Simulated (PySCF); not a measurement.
## RuCl2 (charge +1): frequency calculation

- system: RuCl2, charge +1, multiplicity 2
- method: UKS-based PBE0, Ru def2-TZVP with ECP28, Cl def2-TZVP; non-relativistic Hamiltonian with a scalar-relativistic core potential; density fitting (PySCF 2.14.0)

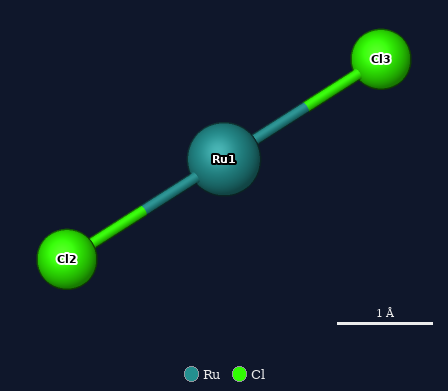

**Figure 1.** The structure as given in the input (ball-and-stick view, seen at an oblique angle; atoms are numbered from 1 in the order of the input). Sticks mark near contacts. Bond lengths as drawn: Cl–Ru 2.14 Å.

Input file:
```python
from pyscf import gto, scf, dft
mol = gto.M(atom='''
Ru     0.000000     0.000000     0.000000
Cl    -0.000000     0.000000     2.135431
Cl     0.000000     0.000000    -2.135431''',
    basis={'Ru': 'def2-TZVP', 'Cl': 'def2-TZVP'},
    ecp={'Ru': 'def2-TZVP'},
    charge=1, spin=1)
mf = dft.UKS(mol, xc='PBE0')
mf.grids.atom_grid = (75, 302)
aux = {'Ru': 'def2-universal-JKFIT', 'Cl': 'def2-universal-JKFIT'}
mf = mf.density_fit(auxbasis=aux)
mf.conv_tol = 1e-09
mf.diis_space = 10
mf.max_cycle = 60
mf.verbose = 4
mf.kernel()
```

The script is an equivalent of the set-up of the self-consistent field. The run itself was carried out by a driver, which started from the orbitals of the step before it where there was one and computed the further properties.

Hardware: 4 threads of Arm Neoverse V2, 24 GiB of memory available, shared host.

Launched with:
```bash
OMP_NUM_THREADS=4 python axn.py task.json out
```

Log:
```
init E= -1014.68055390012
  alpha nocc = 25  HOMO = -0.525372107988533  LUMO = -0.401501917681951
  beta  nocc = 24  HOMO = -0.549457820971809  LUMO = -0.411811691881667
  HOMO = -0.525372107989  LUMO = -0.411811691882  gap/eV = 3.09014
cycle= 1 E= -1014.68055390012  delta_E=    0  |g|= 1.89e-06  |ddm|= 3.11e-06
  alpha nocc = 25  HOMO = -0.525372407144463  LUMO = -0.401502543710787
  beta  nocc = 24  HOMO = -0.549458548010457  LUMO = -0.411812279921154
  HOMO = -0.525372407144  LUMO = -0.411812279921  gap/eV = 3.09013
Extra cycle  E= -1014.6805539001  delta_E= 1.57e-11  |g|= 6.49e-06  |ddm|= 5.35e-06
converged SCF energy = -1014.6805539001  <S^2> = 1.9678078  2S+1 = 2.9784612
```

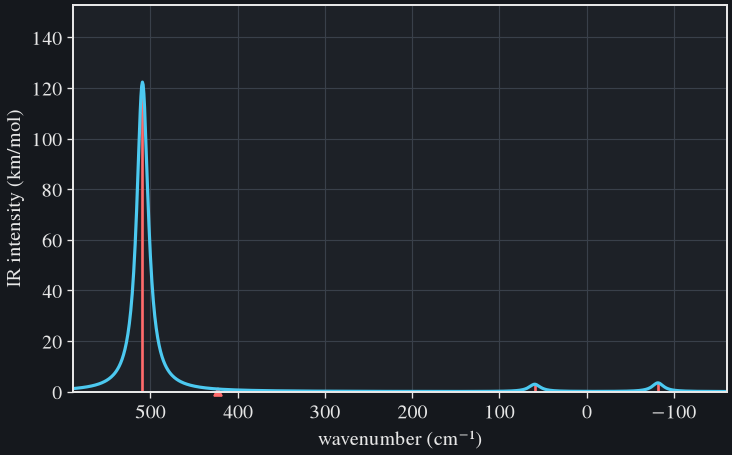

**Figure 2.** Harmonic infrared spectrum, unscaled: sticks (degenerate modes added up, dark ones marked on the axis) with a Lorentzian envelope of 16 cm⁻¹ full width, scaled to the tallest stick; imaginary modes are drawn at negative wavenumbers. 4 modes from 82i to 509 cm⁻¹, 1 imaginary beyond 8i (82i cm⁻¹): not a clean minimum; so soft a mode can be a shallow saddle, an incomplete relaxation or noise of the force constants. The strongest line is at 509 cm⁻¹ (122 km/mol). All modes, in cm⁻¹ (km/mol): 82i (3.4), 59 (2.9), 422 (0.0), 509 (122). The two bends of a linear molecule should be equal; they aren't, because the electronic state found breaks the axial symmetry.

Key numbers:

- outcome: converged
- total energy: −1014.680554 hartree
- ⟨S²⟩: 1.968
- zero-point energy: 0.002256 hartree
- wavenumbers, lowest and highest: 82i and 509 cm⁻¹
- wall time: 30 s (CPU time 1.7 min)
- peak memory: 1.1 GiB

Notes:

Checks after the run noted: the SCF density has lower symmetry than the nuclear frame; spin contamination. ⟨S²⟩ is 1.97 against 0.75 for a pure state: the solution is spin-contaminated.
